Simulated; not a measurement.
# AlH₃ClOF: molecular dynamics (part 1 of 5)

AlH₃ClOF, computed with RKS PBE-D4/def2-SVP.

It belongs to a series of runs on one base structure; here: dynamics from the highest image of the converged band. Figures and captions count atoms from 1; the log counts them from 0 in places.

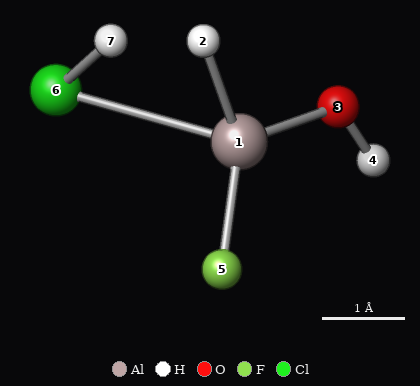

The input geometry (ball-and-stick view, seen at a tilt; atoms are numbered from 1 in the order of the input). Sticks mark near contacts.

**Input file**
```yaml
crystal:
  periodic: [false, false, false]
  atoms:
    - { symbol: Al, position_ang: [0.05463, -0.000757, 0.15353] }
    - { symbol: H, position_ang: [-0.075089, -0.089172, 1.787573] }
    - { symbol: O, position_ang: [1.59063, -0.455768, -0.441671] }
    - { symbol: H, position_ang: [1.772585, -0.557726, -1.388921] }
    - { symbol: F, position_ang: [-1.365435, -0.16264, -0.72613] }
    - { symbol: Cl, position_ang: [0.099676, 2.401096, 0.813066] }
    - { symbol: H, position_ang: [0.002204, 1.293465, 1.680653] }
basis:
  gaussian: { orbitals: def2-SVP }
hamiltonian:
  xc: pbe
  dispersion: d4
md:
  timestep: 0.5
  n_steps: 200
  ensemble: nve
  temperature: 100.0
  initial_velocities: maxwell_boltzmann
  seed: 11151
```

Command:
```bash
dft run input.yaml --threads 1 --pin off --max-ram 2048MiB --backend cpu --events-out ev --progress --plain --runs-dir out
```

**Log**
```
Engine: dft, x86_64-unknown-linux-gnu
Functional definition: PBE
  parameter kappa = 0.804
  parameter beta = 0.06672455060314922
  exchange = pbe_x(kappa = kappa, mu = beta*pi^2/3)
  correlation = pbe_c(beta = beta)
853 factors; their error is unknown
mean field evaluation 1: about -23904.0518 eV, gradient 6.8e1 eV
mean field evaluation 2: about -23831.1835 eV, gradient 1.8e2 eV
mean field evaluation 4: about -23911.3790 eV, gradient 2.3e1 eV
mean field evaluation 8: about -23912.2098 eV, gradient 2.2e-1 eV
mean field evaluation 16: about -23912.1654 eV, gradient 7.5e-5 eV
mean field -23912.16537605 eV, -878.7558693220 hartree, gradient 7.5e-5 eV, S^2 0.000000; 0 other end points of the search recorded, 0 dependent functions left out
the calculation of the forces begins
reference -23912.16541326 eV, -878.7558706895 hartree; 25, 25 occupied and 54, 54 virtual orbitals, 853 factors
md step     0: t =     0.00 fs  T =   100.0 K  F+E_penalty+E_count = -23912.28766855 eV  E_kin = 0.064630 eV  conserved = -23912.22303855 eV  (25 SCF iters)
these checks for a lower state are left out or cut short: starts, cluster_reference, orbital_swaps, neighbouring_geometries, increment
853 factors; their error is unknown
mean field -23912.16482896 eV, -878.7558492169 hartree, gradient 1.7e-5 eV, S^2 0.000000; 0 other end points of the search recorded, 0 dependent functions left out
the calculation of the forces begins
reference -23912.16486621 eV, -878.7558505858 hartree; 25, 25 occupied and 54, 54 virtual orbitals, 853 factors
md step     1: t =     0.50 fs  T =    99.1 K  F+E_penalty+E_count = -23912.28709552 eV  E_kin = 0.064060 eV  conserved = -23912.22303504 eV  (30 SCF iters)
[... from here on the SCF iterations and repeated set-up lines of each step are left out, up to the last step ...]
md step     2: t =     1.00 fs  T =    96.5 K  F+E_penalty+E_count = -23912.28536871 eV  E_kin = 0.062342 eV  conserved = -23912.22302651 eV  (30 SCF iters)
md step     3: t =     1.50 fs  T =    92.2 K  F+E_penalty+E_count = -23912.28262184 eV  E_kin = 0.059608 eV  conserved = -23912.22301395 eV  (30 SCF iters)
md step     4: t =     2.00 fs  T =    86.7 K  F+E_penalty+E_count = -23912.27905260 eV  E_kin = 0.056054 eV  conserved = -23912.22299883 eV  (30 SCF iters)
md step     5: t =     2.50 fs  T =    80.3 K  F+E_penalty+E_count = -23912.27489999 eV  E_kin = 0.051917 eV  conserved = -23912.22298264 eV  (30 SCF iters)
md step     6: t =     3.00 fs  T =    73.4 K  F+E_penalty+E_count = -23912.27042097 eV  E_kin = 0.047454 eV  conserved = -23912.22296667 eV  (23 SCF iters)
md step     7: t =     3.50 fs  T =    66.4 K  F+E_penalty+E_count = -23912.26586943 eV  E_kin = 0.042917 eV  conserved = -23912.22295202 eV  (22 SCF iters)
md step     8: t =     4.00 fs  T =    59.6 K  F+E_penalty+E_count = -23912.26147914 eV  E_kin = 0.038540 eV  conserved = -23912.22293944 eV  (23 SCF iters)
md step     9: t =     4.50 fs  T =    53.4 K  F+E_penalty+E_count = -23912.25745107 eV  E_kin = 0.034522 eV  conserved = -23912.22292951 eV  (22 SCF iters)
md step    10: t =     5.00 fs  T =    48.0 K  F+E_penalty+E_count = -23912.25394406 eV  E_kin = 0.031021 eV  conserved = -23912.22292264 eV  (23 SCF iters)
md step    11: t =     5.50 fs  T =    43.6 K  F+E_penalty+E_count = -23912.25106790 eV  E_kin = 0.028149 eV  conserved = -23912.22291914 eV  (22 SCF iters)
md step    12: t =     6.00 fs  T =    40.2 K  F+E_penalty+E_count = -23912.24887845 eV  E_kin = 0.025959 eV  conserved = -23912.22291917 eV  (22 SCF iters)
md step    13: t =     6.50 fs  T =    37.8 K  F+E_penalty+E_count = -23912.24737556 eV  E_kin = 0.024453 eV  conserved = -23912.22292259 eV  (22 SCF iters)
md step    14: t =     7.00 fs  T =    36.5 K  F+E_penalty+E_count = -23912.24650529 eV  E_kin = 0.023576 eV  conserved = -23912.22292896 eV  (23 SCF iters)
md step    15: t =     7.50 fs  T =    35.9 K  F+E_penalty+E_count = -23912.24616739 eV  E_kin = 0.023230 eV  conserved = -23912.22293746 eV  (23 SCF iters)
md step    16: t =     8.00 fs  T =    36.0 K  F+E_penalty+E_count = -23912.24622884 eV  E_kin = 0.023282 eV  conserved = -23912.22294692 eV  (23 SCF iters)
md step    17: t =     8.50 fs  T =    36.5 K  F+E_penalty+E_count = -23912.24654222 eV  E_kin = 0.023586 eV  conserved = -23912.22295604 eV  (23 SCF iters)
md step    18: t =     9.00 fs  T =    37.1 K  F+E_penalty+E_count = -23912.24696661 eV  E_kin = 0.024003 eV  conserved = -23912.22296345 eV  (23 SCF iters)
md step    19: t =     9.50 fs  T =    37.8 K  F+E_penalty+E_count = -23912.24738818 eV  E_kin = 0.024420 eV  conserved = -23912.22296825 eV  (23 SCF iters)
md step    20: t =    10.00 fs  T =    38.3 K  F+E_penalty+E_count = -23912.24773600 eV  E_kin = 0.024766 eV  conserved = -23912.22296974 eV  (28 SCF iters)
md step    21: t =    10.50 fs  T =    38.7 K  F+E_penalty+E_count = -23912.24799193 eV  E_kin = 0.025024 eV  conserved = -23912.22296779 eV  (22 SCF iters)
md step    22: t =    11.00 fs  T =    39.0 K  F+E_penalty+E_count = -23912.24819208 eV  E_kin = 0.025229 eV  conserved = -23912.22296277 eV  (23 SCF iters)
md step    23: t =    11.50 fs  T =    39.4 K  F+E_penalty+E_count = -23912.24842024 eV  E_kin = 0.025465 eV  conserved = -23912.22295556 eV  (23 SCF iters)
md step    24: t =    12.00 fs  T =    40.0 K  F+E_penalty+E_count = -23912.24879381 eV  E_kin = 0.025846 eV  conserved = -23912.22294741 eV  (22 SCF iters)
md step    25: t =    12.50 fs  T =    41.0 K  F+E_penalty+E_count = -23912.24944403 eV  E_kin = 0.026504 eV  conserved = -23912.22293981 eV  (22 SCF iters)
md step    26: t =    13.00 fs  T =    42.6 K  F+E_penalty+E_count = -23912.25049224 eV  E_kin = 0.027558 eV  conserved = -23912.22293434 eV  (22 SCF iters)
md step    27: t =    13.50 fs  T =    45.0 K  F+E_penalty+E_count = -23912.25202522 eV  E_kin = 0.029093 eV  conserved = -23912.22293246 eV  (23 SCF iters)
md step    28: t =    14.00 fs  T =    48.2 K  F+E_penalty+E_count = -23912.25407300 eV  E_kin = 0.031138 eV  conserved = -23912.22293509 eV  (29 SCF iters)
md step    29: t =    14.50 fs  T =    52.1 K  F+E_penalty+E_count = -23912.25659395 eV  E_kin = 0.033651 eV  conserved = -23912.22294260 eV  (28 SCF iters)
md step    30: t =    15.00 fs  T =    56.5 K  F+E_penalty+E_count = -23912.25947020 eV  E_kin = 0.036516 eV  conserved = -23912.22295439 eV  (28 SCF iters)
md step    31: t =    15.50 fs  T =    61.2 K  F+E_penalty+E_count = -23912.26251683 eV  E_kin = 0.039548 eV  conserved = -23912.22296903 eV  (28 SCF iters)
md step    32: t =    16.00 fs  T =    65.8 K  F+E_penalty+E_count = -23912.26550397 eV  E_kin = 0.042519 eV  conserved = -23912.22298447 eV  (28 SCF iters)
md step    33: t =    16.50 fs  T =    69.9 K  F+E_penalty+E_count = -23912.26818847 eV  E_kin = 0.045190 eV  conserved = -23912.22299845 eV  (28 SCF iters)
md step    34: t =    17.00 fs  T =    73.2 K  F+E_penalty+E_count = -23912.27034909 eV  E_kin = 0.047340 eV  conserved = -23912.22300896 eV  (28 SCF iters)
md step    35: t =    17.50 fs  T =    75.5 K  F+E_penalty+E_count = -23912.27181774 eV  E_kin = 0.048803 eV  conserved = -23912.22301467 eV  (28 SCF iters)
md step    36: t =    18.00 fs  T =    76.6 K  F+E_penalty+E_count = -23912.27250012 eV  E_kin = 0.049485 eV  conserved = -23912.22301514 eV  (28 SCF iters)
md step    37: t =    18.50 fs  T =    76.4 K  F+E_penalty+E_count = -23912.27238220 eV  E_kin = 0.049371 eV  conserved = -23912.22301110 eV  (28 SCF iters)
md step    38: t =    19.00 fs  T =    75.1 K  F+E_penalty+E_count = -23912.27152125 eV  E_kin = 0.048517 eV  conserved = -23912.22300377 eV  (29 SCF iters)
md step    39: t =    19.50 fs  T =    72.8 K  F+E_penalty+E_count = -23912.27002649 eV  E_kin = 0.047032 eV  conserved = -23912.22299485 eV  (29 SCF iters)
md step    40: t =    20.00 fs  T =    69.7 K  F+E_penalty+E_count = -23912.26803395 eV  E_kin = 0.045048 eV  conserved = -23912.22298569 eV  (29 SCF iters)
md step    41: t =    20.50 fs  T =    66.1 K  F+E_penalty+E_count = -23912.26568374 eV  E_kin = 0.042706 eV  conserved = -23912.22297745 eV  (23 SCF iters)
md step    42: t =    21.00 fs  T =    62.1 K  F+E_penalty+E_count = -23912.26310294 eV  E_kin = 0.040132 eV  conserved = -23912.22297059 eV  (26 SCF iters)
md step    43: t =    21.50 fs  T =    57.9 K  F+E_penalty+E_count = -23912.26039777 eV  E_kin = 0.037433 eV  conserved = -23912.22296513 eV  (29 SCF iters)
md step    44: t =    22.00 fs  T =    53.7 K  F+E_penalty+E_count = -23912.25765299 eV  E_kin = 0.034692 eV  conserved = -23912.22296067 eV  (29 SCF iters)
md step    45: t =    22.50 fs  T =    49.5 K  F+E_penalty+E_count = -23912.25493671 eV  E_kin = 0.031980 eV  conserved = -23912.22295694 eV  (29 SCF iters)
md step    46: t =    23.00 fs  T =    45.4 K  F+E_penalty+E_count = -23912.25230587 eV  E_kin = 0.029352 eV  conserved = -23912.22295356 eV  (29 SCF iters)
md step    47: t =    23.50 fs  T =    41.6 K  F+E_penalty+E_count = -23912.24981152 eV  E_kin = 0.026861 eV  conserved = -23912.22295040 eV  (30 SCF iters)
md step    48: t =    24.00 fs  T =    38.0 K  F+E_penalty+E_count = -23912.24750174 eV  E_kin = 0.024554 eV  conserved = -23912.22294733 eV  (30 SCF iters)
md step    49: t =    24.50 fs  T =    34.8 K  F+E_penalty+E_count = -23912.24542326 eV  E_kin = 0.022479 eV  conserved = -23912.22294424 eV  (29 SCF iters)
md step    50: t =    25.00 fs  T =    32.0 K  F+E_penalty+E_count = -23912.24362246 eV  E_kin = 0.020681 eV  conserved = -23912.22294121 eV  (29 SCF iters)
md step    51: t =    25.50 fs  T =    29.7 K  F+E_penalty+E_count = -23912.24214556 eV  E_kin = 0.019207 eV  conserved = -23912.22293820 eV  (22 SCF iters)
md step    52: t =    26.00 fs  T =    28.0 K  F+E_penalty+E_count = -23912.24103891 eV  E_kin = 0.018104 eV  conserved = -23912.22293528 eV  (23 SCF iters)
md step    53: t =    26.50 fs  T =    26.9 K  F+E_penalty+E_count = -23912.24034776 eV  E_kin = 0.017415 eV  conserved = -23912.22293267 eV  (22 SCF iters)
md step    54: t =    27.00 fs  T =    26.6 K  F+E_penalty+E_count = -23912.24011299 eV  E_kin = 0.017182 eV  conserved = -23912.22293076 eV  (22 SCF iters)
md step    55: t =    27.50 fs  T =    27.0 K  F+E_penalty+E_count = -23912.24036528 eV  E_kin = 0.017435 eV  conserved = -23912.22292994 eV  (23 SCF iters)
md step    56: t =    28.00 fs  T =    28.1 K  F+E_penalty+E_count = -23912.24111806 eV  E_kin = 0.018187 eV  conserved = -23912.22293070 eV  (23 SCF iters)
md step    57: t =    28.50 fs  T =    30.1 K  F+E_penalty+E_count = -23912.24236017 eV  E_kin = 0.019427 eV  conserved = -23912.22293335 eV  (23 SCF iters)
md step    58: t =    29.00 fs  T =    32.7 K  F+E_penalty+E_count = -23912.24405090 eV  E_kin = 0.021113 eV  conserved = -23912.22293809 eV  (22 SCF iters)
md step    59: t =    29.50 fs  T =    35.9 K  F+E_penalty+E_count = -23912.24611818 eV  E_kin = 0.023174 eV  conserved = -23912.22294450 eV  (23 SCF iters)
md step    60: t =    30.00 fs  T =    39.5 K  F+E_penalty+E_count = -23912.24846178 eV  E_kin = 0.025509 eV  conserved = -23912.22295236 eV  (22 SCF iters)
md step    61: t =    30.50 fs  T =    43.3 K  F+E_penalty+E_count = -23912.25095862 eV  E_kin = 0.027997 eV  conserved = -23912.22296124 eV  (30 SCF iters)
md step    62: t =    31.00 fs  T =    47.2 K  F+E_penalty+E_count = -23912.25347056 eV  E_kin = 0.030500 eV  conserved = -23912.22297068 eV  (29 SCF iters)
md step    63: t =    31.50 fs  T =    50.9 K  F+E_penalty+E_count = -23912.25585269 eV  E_kin = 0.032873 eV  conserved = -23912.22297992 eV  (27 SCF iters)
md step    64: t =    32.00 fs  T =    54.1 K  F+E_penalty+E_count = -23912.25796286 eV  E_kin = 0.034975 eV  conserved = -23912.22298835 eV  (29 SCF iters)
md step    65: t =    32.50 fs  T =    56.7 K  F+E_penalty+E_count = -23912.25967159 eV  E_kin = 0.036676 eV  conserved = -23912.22299527 eV  (29 SCF iters)
md step    66: t =    33.00 fs  T =    58.6 K  F+E_penalty+E_count = -23912.26087359 eV  E_kin = 0.037874 eV  conserved = -23912.22299987 eV  (30 SCF iters)
md step    67: t =    33.50 fs  T =    59.6 K  F+E_penalty+E_count = -23912.26150051 eV  E_kin = 0.038499 eV  conserved = -23912.22300133 eV  (29 SCF iters)
md step    68: t =    34.00 fs  T =    59.6 K  F+E_penalty+E_count = -23912.26153327 eV  E_kin = 0.038534 eV  conserved = -23912.22299908 eV  (29 SCF iters)
md step    69: t =    34.50 fs  T =    58.8 K  F+E_penalty+E_count = -23912.26101090 eV  E_kin = 0.038018 eV  conserved = -23912.22299297 eV  (29 SCF iters)
md step    70: t =    35.00 fs  T =    57.3 K  F+E_penalty+E_count = -23912.26003212 eV  E_kin = 0.037049 eV  conserved = -23912.22298357 eV  (29 SCF iters)
md step    71: t =    35.50 fs  T =    55.4 K  F+E_penalty+E_count = -23912.25874671 eV  E_kin = 0.035775 eV  conserved = -23912.22297217 eV  (29 SCF iters)
md step    72: t =    36.00 fs  T =    53.2 K  F+E_penalty+E_count = -23912.25733560 eV  E_kin = 0.034375 eV  conserved = -23912.22296047 eV  (28 SCF iters)
md step    73: t =    36.50 fs  T =    51.1 K  F+E_penalty+E_count = -23912.25598306 eV  E_kin = 0.033033 eV  conserved = -23912.22295052 eV  (28 SCF iters)
md step    74: t =    37.00 fs  T =    49.4 K  F+E_penalty+E_count = -23912.25484539 eV  E_kin = 0.031901 eV  conserved = -23912.22294406 eV  (22 SCF iters)
md step    75: t =    37.50 fs  T =    48.1 K  F+E_penalty+E_count = -23912.25402435 eV  E_kin = 0.031082 eV  conserved = -23912.22294211 eV  (21 SCF iters)
md step    76: t =    38.00 fs  T =    47.4 K  F+E_penalty+E_count = -23912.25355138 eV  E_kin = 0.030607 eV  conserved = -23912.22294465 eV  (23 SCF iters)
md step    77: t =    38.50 fs  T =    47.1 K  F+E_penalty+E_count = -23912.25338694 eV  E_kin = 0.030436 eV  conserved = -23912.22295082 eV  (23 SCF iters)
md step    78: t =    39.00 fs  T =    47.2 K  F+E_penalty+E_count = -23912.25343367 eV  E_kin = 0.030475 eV  conserved = -23912.22295911 eV  (30 SCF iters)
md step    79: t =    39.50 fs  T =    47.3 K  F+E_penalty+E_count = -23912.25355978 eV  E_kin = 0.030592 eV  conserved = -23912.22296777 eV  (30 SCF iters)
md step    80: t =    40.00 fs  T =    47.4 K  F+E_penalty+E_count = -23912.25362581 eV  E_kin = 0.030651 eV  conserved = -23912.22297523 eV  (30 SCF iters)
md step    81: t =    40.50 fs  T =    47.2 K  F+E_penalty+E_count = -23912.25350919 eV  E_kin = 0.030529 eV  conserved = -23912.22298043 eV  (30 SCF iters)
md step    82: t =    41.00 fs  T =    46.6 K  F+E_penalty+E_count = -23912.25312179 eV  E_kin = 0.030139 eV  conserved = -23912.22298276 eV  (30 SCF iters)
md step    83: t =    41.50 fs  T =    45.5 K  F+E_penalty+E_count = -23912.25241980 eV  E_kin = 0.029438 eV  conserved = -23912.22298211 eV  (28 SCF iters)
md step    84: t =    42.00 fs  T =    44.0 K  F+E_penalty+E_count = -23912.25140627 eV  E_kin = 0.028428 eV  conserved = -23912.22297870 eV  (30 SCF iters)
md step    85: t =    42.50 fs  T =    42.0 K  F+E_penalty+E_count = -23912.25012844 eV  E_kin = 0.027156 eV  conserved = -23912.22297293 eV  (30 SCF iters)
md step    86: t =    43.00 fs  T =    39.8 K  F+E_penalty+E_count = -23912.24867195 eV  E_kin = 0.025707 eV  conserved = -23912.22296532 eV  (30 SCF iters)
md step    87: t =    43.50 fs  T =    37.4 K  F+E_penalty+E_count = -23912.24715300 eV  E_kin = 0.024196 eV  conserved = -23912.22295654 eV  (30 SCF iters)
md step    88: t =    44.00 fs  T =    35.2 K  F+E_penalty+E_count = -23912.24570868 eV  E_kin = 0.022762 eV  conserved = -23912.22294714 eV  (30 SCF iters)
md step    89: t =    44.50 fs  T =    33.3 K  F+E_penalty+E_count = -23912.24448606 eV  E_kin = 0.021548 eV  conserved = -23912.22293773 eV  (23 SCF iters)
md step    90: t =    45.00 fs  T =    32.0 K  F+E_penalty+E_count = -23912.24363021 eV  E_kin = 0.020701 eV  conserved = -23912.22292959 eV  (23 SCF iters)
md step    91: t =    45.50 fs  T =    31.5 K  F+E_penalty+E_count = -23912.24326983 eV  E_kin = 0.020347 eV  conserved = -23912.22292325 eV  (23 SCF iters)
md step    92: t =    46.00 fs  T =    31.9 K  F+E_penalty+E_count = -23912.24350575 eV  E_kin = 0.020587 eV  conserved = -23912.22291921 eV  (22 SCF iters)
md step    93: t =    46.50 fs  T =    33.2 K  F+E_penalty+E_count = -23912.24440114 eV  E_kin = 0.021483 eV  conserved = -23912.22291803 eV  (23 SCF iters)
md step    94: t =    47.00 fs  T =    35.7 K  F+E_penalty+E_count = -23912.24597461 eV  E_kin = 0.023055 eV  conserved = -23912.22291981 eV  (23 SCF iters)
md step    95: t =    47.50 fs  T =    39.1 K  F+E_penalty+E_count = -23912.24819749 eV  E_kin = 0.025273 eV  conserved = -23912.22292460 eV  (23 SCF iters)
md step    96: t =    48.00 fs  T =    43.4 K  F+E_penalty+E_count = -23912.25099328 eV  E_kin = 0.028061 eV  conserved = -23912.22293227 eV  (23 SCF iters)
md step    97: t =    48.50 fs  T =    48.4 K  F+E_penalty+E_count = -23912.25423931 eV  E_kin = 0.031296 eV  conserved = -23912.22294310 eV  (30 SCF iters)
md step    98: t =    49.00 fs  T =    53.9 K  F+E_penalty+E_count = -23912.25776753 eV  E_kin = 0.034811 eV  conserved = -23912.22295637 eV  (31 SCF iters)
md step    99: t =    49.50 fs  T =    59.4 K  F+E_penalty+E_count = -23912.26137009 eV  E_kin = 0.038398 eV  conserved = -23912.22297192 eV  (30 SCF iters)
md step   100: t =    50.00 fs  T =    64.7 K  F+E_penalty+E_count = -23912.26480575 eV  E_kin = 0.041817 eV  conserved = -23912.22298891 eV  (30 SCF iters)
md step   101: t =    50.50 fs  T =    69.3 K  F+E_penalty+E_count = -23912.26781384 eV  E_kin = 0.044808 eV  conserved = -23912.22300608 eV  (29 SCF iters)
md step   102: t =    51.00 fs  T =    72.9 K  F+E_penalty+E_count = -23912.27013570 eV  E_kin = 0.047114 eV  conserved = -23912.22302151 eV  (29 SCF iters)
md step   103: t =    51.50 fs  T =    75.1 K  F+E_penalty+E_count = -23912.27154476 eV  E_kin = 0.048512 eV  conserved = -23912.22303287 eV  (29 SCF iters)
md step   104: t =    52.00 fs  T =    75.6 K  F+E_penalty+E_count = -23912.27188242 eV  E_kin = 0.048845 eV  conserved = -23912.22303779 eV  (26 SCF iters)
md step   105: t =    52.50 fs  T =    74.4 K  F+E_penalty+E_count = -23912.27109416 eV  E_kin = 0.048060 eV  conserved = -23912.22303436 eV  (29 SCF iters)
md step   106: t =    53.00 fs  T =    71.5 K  F+E_penalty+E_count = -23912.26925745 eV  E_kin = 0.046236 eV  conserved = -23912.22302179 eV  (29 SCF iters)
md step   107: t =    53.50 fs  T =    67.4 K  F+E_penalty+E_count = -23912.26659171 eV  E_kin = 0.043591 eV  conserved = -23912.22300096 eV  (29 SCF iters)
md step   108: t =    54.00 fs  T =    62.6 K  F+E_penalty+E_count = -23912.26344213 eV  E_kin = 0.040468 eV  conserved = -23912.22297460 eV  (29 SCF iters)
md step   109: t =    54.50 fs  T =    57.7 K  F+E_penalty+E_count = -23912.26023447 eV  E_kin = 0.037287 eV  conserved = -23912.22294724 eV  (30 SCF iters)
md step   110: t =    55.00 fs  T =    53.4 K  F+E_penalty+E_count = -23912.25740496 eV  E_kin = 0.034481 eV  conserved = -23912.22292415 eV  (30 SCF iters)
md step   111: t =    55.50 fs  T =    50.1 K  F+E_penalty+E_count = -23912.25531937 eV  E_kin = 0.032409 eV  conserved = -23912.22290997 eV  (29 SCF iters)
md step   112: t =    56.00 fs  T =    48.4 K  F+E_penalty+E_count = -23912.25420153 eV  E_kin = 0.031294 eV  conserved = -23912.22290753 eV  (22 SCF iters)
md step   113: t =    56.50 fs  T =    48.2 K  F+E_penalty+E_count = -23912.25409025 eV  E_kin = 0.031173 eV  conserved = -23912.22291694 eV  (23 SCF iters)
```

The PBE-D4/def2-SVP dynamics run behind this (7 atoms in its input) took 6.2 min on one thread of Intel Xeon Platinum 8175M (Skylake/Cascade Lake), with a peak memory of 0.16 GiB. The host was shared with other jobs. The program was a development build.
